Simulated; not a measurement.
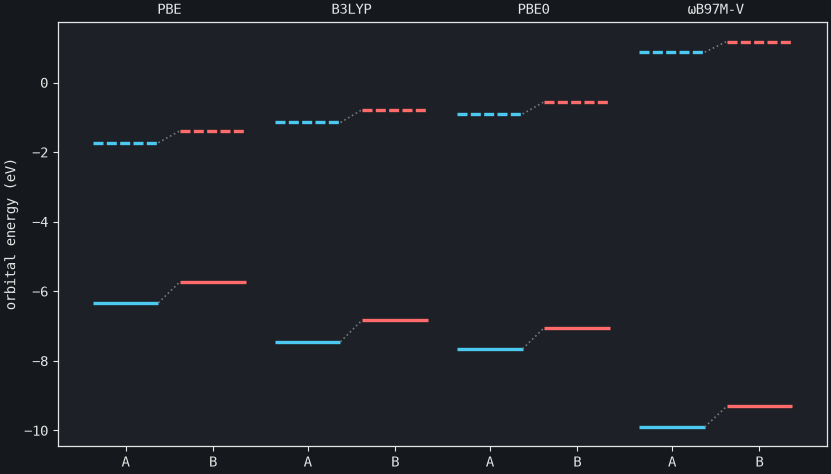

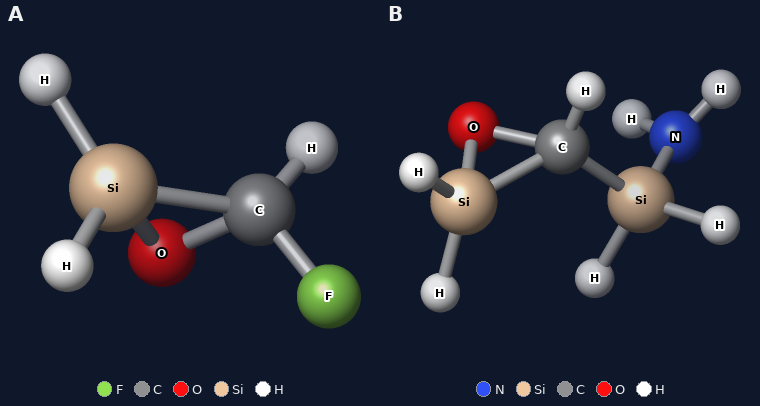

One change: A, CH₃FOSi (SMILES F[C@H]1O[SiH2]1), becomes B, CH₇NOSi₂ (SMILES N[SiH2][C@H]1O[SiH2]1). F on C is replaced by SiNH₄ (bound through Si). HOMO (solid) and LUMO (dashed) computed in def2-TZVPP at PBE0-D4/def2-TZVP geometries, both minima by their frequencies, gas phase. Empty levels above zero depend strongly on the basis.

> What does the change do to HOMO and LUMO?

PBE: the HOMO rises by 0.61 eV, the LUMO rises by 0.34 eV, and the separation goes from 4.60 to 4.34 eV. B3LYP: the HOMO rises by 0.63 eV, the LUMO rises by 0.37 eV, and the separation goes from 6.30 to 6.05 eV. PBE0: the HOMO rises by 0.61 eV, the LUMO rises by 0.36 eV, and the separation goes from 6.75 to 6.49 eV. ωB97M-V: the HOMO rises by 0.59 eV, the LUMO rises by 0.31 eV, and the separation goes from 10.77 to 10.49 eV.

> Do the functionals agree on the effect?

They agree on the direction for both levels; the HOMO shift lies between 0.59 and 0.63 eV and the LUMO shift between 0.31 and 0.37 eV, while the separations themselves differ by up to 6.2 eV between functionals.

Note: one conformer of each flexible molecule.
